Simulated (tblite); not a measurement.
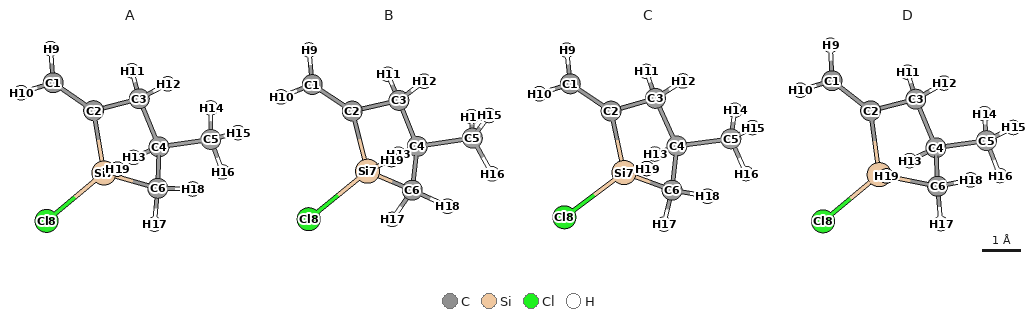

4 geometries from one relaxation of C$_{6}$H$_{11}$ClSi, in shuffled order. A ball-and-stick model, seen at a tilt.

Method: tblite, GFN2-xTB geometry optimisation, gas phase. 

Question: Order the frames from highest to lowest energy.

Answer: B, C, A, D. They are steps 0, 27, 56, 119, at +0.676 eV, +0.080 eV, +0.026 eV relative to the last. The largest move after the best rigid fit is that of H17, 0.95 Å. By element the largest moves are H 0.95 Å, Cl 0.63 Å, C 0.35 Å, Si 0.20 Å. Some distances before and after: C3–C4 1.459 → 1.534 Å, C4–C6 1.490 → 1.537 Å, C6–Si7 1.865 → 1.904 Å, C1–H10 1.115 → 1.077 Å. Among the angles between lasting bonds that change: Si7–C6–H17 104.8° → 114.8°, C2–Si7–H19 107.3° → 115.3°, C4–C6–H18 116.1° → 109.1°. Groups turn about C6–Si7 by about 35°, C4–C6 by about 35°, C4–C5 by about 20°. After 119 geometry steps the energy has fallen by 0.676 eV.

The GFN2-xTB geometry optimisation behind this (19 atoms in its input) took 2.6 s on one thread of AMD EPYC, with a peak memory of 0.18 GiB. The host was shared with other jobs, which can slow a run.
